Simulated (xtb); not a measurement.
## Run report: SnHF3, frequency calculation

The run: frequency calculation of SnHF3, SMILES [F][SnH]([F])[F]. Method and program: GFN1-xTB, ALPB solvent phenol (xtb 6.7.1 later snapshot).

The geometry was optimised with GFN1-xTB/ALPB(phenol).

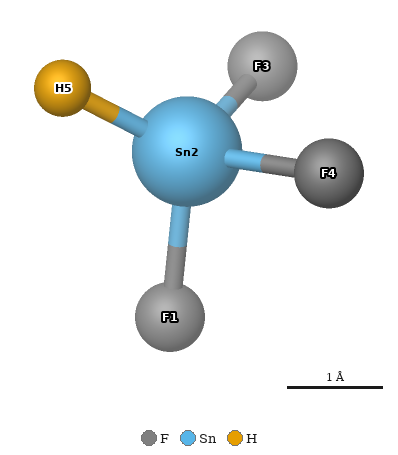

*The input geometry (ball-and-stick view, seen at a tilt; atoms are numbered from 1 in the order of the input). Sticks mark near contacts.*

**Input file (coord)**
```
$coord
     -0.677107767715     -1.011041271197      3.180730321186  f
      0.381989238832     -0.001096041152     -0.073567038032  sn
     -1.541865339605      2.971367563839     -0.514685807303  f
     -1.441501985126     -2.292540145351     -2.112581526503  f
      3.372783187232      0.194396126440     -0.558111713647  h
$end
```

Machine: 1 thread of Arm Neoverse V2, 112 GiB of memory available, shared host.

Run as:
```bash
xtb coord --chrg 0 --hess --gfn1 --alpb phenol --parallel 1 | tee out.txt
```

**Log**
```
* xtb version 6.7.1
   ID    Z sym.   atoms
    1    9 f      1, 3, 4
    2   50 sn     2
    3    1 h      5

           -------------------------------------------------
          |                Calculation Setup                |
           -------------------------------------------------

          program call               : xtb coord --chrg 0 --hess --gfn1 --alpb phenol --parallel 1
          coordinate file            : coord
          omp threads                :                     1

########################################################################
[WARNING] Please study the warnings concerning your input carefully
-1- prog_main_parseArguments: The use of '--gfn1' is discouraged, please use '--gfn 1' next time
########################################################################

           -------------------------------------------------
          |                 G F N 1 - x T B                 |
           -------------------------------------------------

      * Hamiltonian:
        H0-scaling (s, p, d)           1.850000    2.250000    2.000000
        zeta-weighting                 0.000000
      * Dispersion:
        s8                             2.400000
        a1                             0.630000
        a2                             5.000000
        s9                             0.000000
      * Repulsion:
        kExp                           1.500000
        rExp                           1.000000
      * Coulomb:
        alpha                          2.000000
        third order                    atomic
        anisotropic                    false
      * Halogen bond correction:
        rad-scale                      1.300000
        damping                        0.440000

      * Solvation model:               ALPB
        Solvent                        phenol
        Parameter file                 internal GFN1-xTB/ALPB
        Dielectric constant                1.2400E+01
        Reference state                gsolv [1 M gas/solution]
        Free energy shift                  3.6753E-03 Eh       2.3063E+00 kcal/mol
        Temperature                        2.9815E+02 K
        Density                            1.0700E+00 kg/L
        Solvent mass                       9.4110E+01 g/mol
        Interaction kernel             P16
        Born radius scaling (c1)           1.3981E+00
        Born radii integrator          GBOBC
        Born offset                        0.0000E+00 a0       0.0000E+00 AA
        H-bond correction              true
        Ion screening                  false
        Surface tension                    1.0000E-05 Eh       1.5569E+01 dyn/cm
        Grid points                               230 per atom

          ...................................................
          :                      SETUP                      :
          :.................................................:
          :  # basis functions                  24          :
          :  # atomic orbitals                  23          :
          :  # shells                           11          :
          :  # electrons                        26          :
          :  # halogen bonds                     0          :
          :  max. iterations                   250          :
          :  Hamiltonian                  GFN1-xTB          :
          :  restarted?                      false          :
          :  GBSA solvation                   true          :
          :  PC potential                    false          :
          :  electronic temp.          300.0000000     K    :
          :  accuracy                    1.0000000          :
          :  -> integral cutoff          0.2500000E+02      :
          :  -> integral neglect         0.1000000E-07      :
          :  -> SCF convergence          0.1000000E-05 Eh   :
          :  -> wf. convergence          0.2000000E-04 e    :
          :  Broyden damping             0.4000000          :
          :  net charge                          0          :
          :  unpaired electrons                  0          :
          ...................................................

 iter      E             dE          RMSdq      gap      omega  full diag
   1    -18.4875439 -0.184875E+02  0.540E+00    5.81       0.0  T
   2    -18.4974037 -0.985983E-02  0.285E+00    5.58       1.0  T
   3    -18.4989786 -0.157486E-02  0.594E-01    5.49       1.0  T
   4    -18.4990646 -0.859706E-04  0.123E-01    5.50       1.0  T
   5    -18.4990818 -0.172245E-04  0.648E-03    5.51       6.9  T
   6    -18.4990818 -0.465571E-07  0.948E-04    5.51      47.2  T
   7    -18.4990818 -0.147068E-09  0.869E-05    5.51     514.8  T
   8    -18.4990818 -0.148468E-10  0.959E-07    5.51   46624.1  T

   *** convergence criteria satisfied after 8 iterations ***

         #    Occupation            Energy/Eh            Energy/eV
      -------------------------------------------------------------
         1        2.0000           -0.9986098             -27.1736
       ...           ...                  ...                  ...
         7        2.0000           -0.5627488             -15.3132
         8        2.0000           -0.5521719             -15.0254
         9        2.0000           -0.5521363             -15.0244
        10        2.0000           -0.5454151             -14.8415
        11        2.0000           -0.5453714             -14.8403
        12        2.0000           -0.5453000             -14.8384
        13        2.0000           -0.5390458             -14.6682 (HOMO)
        14                         -0.3366740              -9.1614 (LUMO)
        15                         -0.2001214              -5.4456
        16                         -0.2000320              -5.4431
        17                         -0.1345956              -3.6625
        18                         -0.0709257              -1.9300
       ...                                ...                  ...
        23                          1.1209429              30.5024
      -------------------------------------------------------------
                  HL-Gap            0.2023718 Eh            5.5068 eV
             Fermi-level           -0.4378599 Eh          -11.9148 eV

 SCC (total)                   0 d,  0 h,  0 min,  0.003 sec
 SCC setup                      ...        0 min,  0.000 sec (  4.192%)
 Dispersion                     ...        0 min,  0.000 sec (  0.445%)
 classical contributions        ...        0 min,  0.000 sec (  0.132%)
 integral evaluation            ...        0 min,  0.001 sec ( 26.849%)
 iterations                     ...        0 min,  0.001 sec ( 33.881%)
 molecular gradient             ...        0 min,  0.001 sec ( 32.316%)
 printout                       ...        0 min,  0.000 sec (  1.861%)

         :::::::::::::::::::::::::::::::::::::::::::::::::::::
         ::                     SUMMARY                     ::
         :::::::::::::::::::::::::::::::::::::::::::::::::::::
         :: total energy             -18.485458171402 Eh    ::
         :: w/o Gsasa/hb/shift       -18.486094228267 Eh    ::
         :: gradient norm              0.000056844377 Eh/a0 ::
         :: HOMO-LUMO gap              5.506817008817 eV    ::
         ::.................................................::
         :: SCC energy               -18.499081826568 Eh    ::
         :: -> electrostatic           0.098573917598 Eh    ::
         :: -> Gsolv                  -0.029702193925 Eh    ::
         ::    -> Gelec               -0.030338250789 Eh    ::
         ::    -> Gsasa                0.000902666834 Eh    ::
         ::    -> Ghb                 -0.003941936008 Eh    ::
         ::    -> Gshift               0.003675326038 Eh    ::
         :: repulsion energy           0.014505516805 Eh    ::
         :: dispersion energy         -0.000881861639 Eh    ::
         :: halogen bond corr.         0.000000000000 Eh    ::
         :: add. restraining           0.000000000000 Eh    ::
         :: total charge              -0.000000000000 e     ::
         :::::::::::::::::::::::::::::::::::::::::::::::::::::

           -------------------------------------------------
          |                Numerical Hessian                |
           -------------------------------------------------
step length          :   0.00500
SCC accuracy         :   0.30000
Hessian scale factor :   1.00000
frozen atoms in %    :   0.00000    0
RMS gradient         :   0.00006
estimated CPU  time      0.00 min

writing file <hessian>, containing the non-mass-weighted Hessian matrix in atomic units (Eₕ/Bohr²).

 projected vibrational frequencies (cm⁻¹)
eigval :       -0.00    -0.00     0.00     0.00     0.00     0.00
eigval :      111.39   113.43   134.22   366.25   369.84   424.92
eigval :      464.35   464.48  1991.81
           -------------------------------------------------
          |                Property Printout                |
           -------------------------------------------------

    * Orbital Energies and Occupations

         #    Occupation            Energy/Eh            Energy/eV
      -------------------------------------------------------------
         1        2.0000           -0.9986098             -27.1736
         2        2.0000           -0.8361622             -22.7531
         3        2.0000           -0.8360769             -22.7508
         4        2.0000           -0.7865070             -21.4019
         5        2.0000           -0.5676738             -15.4472
         6        2.0000           -0.5627561             -15.3134
         7        2.0000           -0.5627488             -15.3132
         8        2.0000           -0.5521719             -15.0254
         9        2.0000           -0.5521363             -15.0244
        10        2.0000           -0.5454151             -14.8415
        11        2.0000           -0.5453714             -14.8403
        12        2.0000           -0.5453000             -14.8384
        13        2.0000           -0.5390458             -14.6682 (HOMO)
        14                         -0.3366740              -9.1614 (LUMO)
        15                         -0.2001214              -5.4456
        16                         -0.2000320              -5.4431
        17                         -0.1345956              -3.6625
        18                         -0.0709257              -1.9300
        19                         -0.0113281              -0.3083
        20                         -0.0112429              -0.3059
        21                          0.3857702              10.4973
        22                          0.3858864              10.5005
        23                          1.1209429              30.5024
      -------------------------------------------------------------
                  HL-Gap            0.2023718 Eh            5.5068 eV
             Fermi-level           -0.4378599 Eh          -11.9148 eV

  Mulliken/CM5 charges         n(s)   n(p)   n(d)
     1     -0.33561 -0.36715   1.839  5.496  0.000
     2      0.68573  0.71964   1.850  1.008  0.457
     3     -0.33538 -0.36692   1.839  5.496  0.000
     4     -0.33584 -0.36736   1.839  5.497  0.000
     5      0.32111  0.38178   0.679  0.000  0.000

Wiberg/Mayer (AO) data.
largest (>0.10) Wiberg bond orders for each atom

 ---------------------------------------------------------------------------
     #   Z sym  total        # sym  WBO       # sym  WBO       # sym  WBO
 ---------------------------------------------------------------------------
     1   9      1.105 --     2      0.792     5      0.168
     2  50      2.767 --     3      0.792     1      0.792     4      0.792
                             5      0.392
     3   9      1.105 --     2      0.792     5      0.169
     4   9      1.105 --     2      0.792     5      0.168
     5   1      0.898 --     2      0.392     3      0.169     1      0.168
                             4      0.168
 ---------------------------------------------------------------------------
Molecule has the following symmetry elements: (C3) 3*(sigma)
It seems to be the C3v point group

Topologies differ in total number of bonds
Writing topology from bond orders to xtbtopo.mol

 dipole moment from electron density (au)
     X       Y       Z
   3.0373   0.2071  -0.4895  total (Debye):    7.837

           -------------------------------------------------
          |               Frequency Printout                |
           -------------------------------------------------
 projected vibrational frequencies (cm⁻¹)
eigval :       -0.00    -0.00     0.00     0.00     0.00     0.00
eigval :      111.39   113.43   134.22   366.25   369.84   424.92
eigval :      464.35   464.48  1991.81
 reduced masses (amu)
    1:     21.78    2:     27.82    3:     24.78    4:     13.73    5:     31.24    6:     14.67
    7:     18.67    8:     18.98    9:     22.35   10:      1.05   11:      1.05   12:     18.93
   13:     21.65   14:     21.87   15:      1.02
 IR intensities (km·mol⁻¹)
    1:      3.02    2:      3.53    3:      2.01    4:     18.76    5:      1.72    6:     17.09
    7:     17.47    8:     17.12    9:     58.08   10:      3.23   11:      3.77   12:    106.65
   13:    141.20   14:    140.64   15:     89.41
 Raman intensities (Ä⁴*amu⁻¹)
    1:      0.00    2:      0.00    3:      0.00    4:      0.00    5:      0.00    6:      0.00
    7:      0.00    8:      0.00    9:      0.00   10:      0.00   11:      0.00   12:      0.00
   13:      0.00   14:      0.00   15:      0.00
 output can be read by thermo (or use thermo option).
 writing <g98.out> molden fake output.
 recommended (thermochemical) frequency scaling factor: 1.0
           -------------------------------------------------
          |             Thermodynamic Functions             |
           -------------------------------------------------

c3v symmetry found (for desy threshold:  0.10E+00) used in thermo

          ...................................................
          :                      SETUP                      :
          :.................................................:
          :  # frequencies                           9      :
          :  # imaginary freq.                       0      :
          :  linear?                             false      :
          :  only rotor calc.                    false      :
          :  symmetry                              c3v      :
          :  rotational number                       3      :
          :  scaling factor                  1.0000000      :
          :  rotor cutoff                   50.0000000 cm⁻¹ :
          :  imag. cutoff                  -20.0000000 cm⁻¹ :
          :.................................................:

    mode    ω/cm⁻¹     T·S(HO)/kcal·mol⁻¹    T·S(FR)/kcal·mol⁻¹   T·S(vib)
   ------------------------------------------------------------------------
       1    111.39    -0.96737 ( 96.10%)    -0.81891 (  3.90%)    -0.96158
       2    113.43    -0.95684 ( 96.36%)    -0.81353 (  3.64%)    -0.95163
       3    134.22    -0.86005 ( 98.11%)    -0.76373 (  1.89%)    -0.85823
   ------------------------------------------------------------------------

   temp. (K)  partition function   enthalpy   heat capacity  entropy
                                   cal/mol     cal/K/mol   cal/K/mol   J/K/mol
 298.15  VIB   24.9                 2238.386     12.870     13.856
         ROT  0.364E+05              888.727      2.981     23.850
         INT  0.907E+06             3127.114     15.851     37.705
         TR   0.719E+26             1481.212      4.968     41.415
         TOT                        4608.3260    20.8192    79.1203   331.0394

       T/K    H(0)-H(T)+PV         H(T)/Eh          T*S/Eh         G(T)/Eh
   ------------------------------------------------------------------------
    298.15    0.734383E-02    0.174605E-01    0.375926E-01   -0.201321E-01
   ------------------------------------------------------------------------

         :::::::::::::::::::::::::::::::::::::::::::::::::::::
         ::                  THERMODYNAMIC                  ::
         :::::::::::::::::::::::::::::::::::::::::::::::::::::
         :: total free energy         -18.505590309087 Eh   ::
         ::.................................................::
         :: total energy              -18.485458169747 Eh   ::
         :: zero point energy           0.010116646291 Eh   ::
         :: G(RRHO) w/o ZPVE           -0.030248785630 Eh   ::
         :: G(RRHO) contrib.           -0.020132139339 Eh   ::
         :::::::::::::::::::::::::::::::::::::::::::::::::::::

           -------------------------------------------------
          | TOTAL ENERGY              -18.485458169747 Eh   |
          | TOTAL ENTHALPY            -18.467997688487 Eh   |
          | TOTAL FREE ENERGY         -18.505590309087 Eh   |
          | GRADIENT NORM               0.000056841713 Eh/α |
          | HOMO-LUMO GAP               5.506816973391 eV   |
           -------------------------------------------------

------------------------------------------------------------------------
------------------------------------------------------------------------
 total:
 *  cpu-time:     0 d,  0 h,  0 min,  0.063 sec
 * ratio c/w:     1.000 speedup
 SCF:
 *  cpu-time:     0 d,  0 h,  0 min,  0.003 sec
 * ratio c/w:     1.000 speedup
 analytical hessian:
 *  cpu-time:     0 d,  0 h,  0 min,  0.056 sec
 * ratio c/w:     1.000 speedup
```

**File vibspectrum**
```
$vibrational spectrum
#  mode     symmetry     wave number   IR intensity    selection rules
#                         cm**(-1)      (km*mol⁻¹)        IR
     1                      -0.00         0.00000          -
     2                      -0.00         0.00000          -
     3                       0.00         0.00000          -
     4                       0.00         0.00000          -
     5                       0.00         0.00000          -
     6                       0.00         0.00000          -
     7        a            111.39        17.47176         YES
     8        a            113.43        17.12350         YES
     9        a            134.22        58.07578         YES
    10        a            366.25         3.22769         YES
    11        a            369.84         3.76995         YES
    12        a            424.92       106.64677         YES
    13        a            464.35       141.19943         YES
    14        a            464.48       140.64384         YES
    15        a           1991.81        89.40936         YES
$end
```

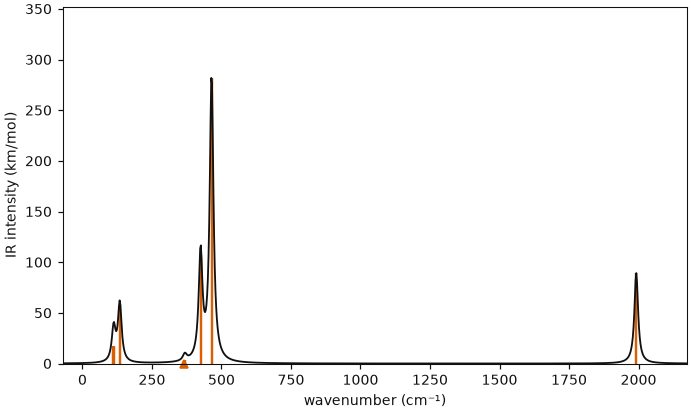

*Harmonic infrared spectrum, unscaled: sticks (degenerate modes added up, dark ones marked on the axis) with a Lorentzian envelope of 16 cm⁻¹ full width, scaled to the tallest stick.*

9 modes from 111 to 1992 cm⁻¹, none imaginary. The strongest line is at 464 cm⁻¹ (282 km/mol). All modes, in cm⁻¹ (km/mol): 111 (17.5), 113 (17.1), 134 (58), 366 (3.2), 370 (3.8), 425 (107), 464 (141), 464 (141), 1992 (89).

**Key numbers**

```csv
quantity,value
outcome,converged
electrons treated,26
total energy,−18.485458 hartree
dispersion energy,−0.000882 hartree
solvation energy,−0.029702 hartree
basis functions,24
HOMO,−14.67 eV
LUMO,−9.16 eV
zero-point energy,0.010117 hartree
dipole moment,7.84 D
"wavenumbers, lowest and highest",111 and 1992 cm⁻¹
peak memory,0.078 GiB
```
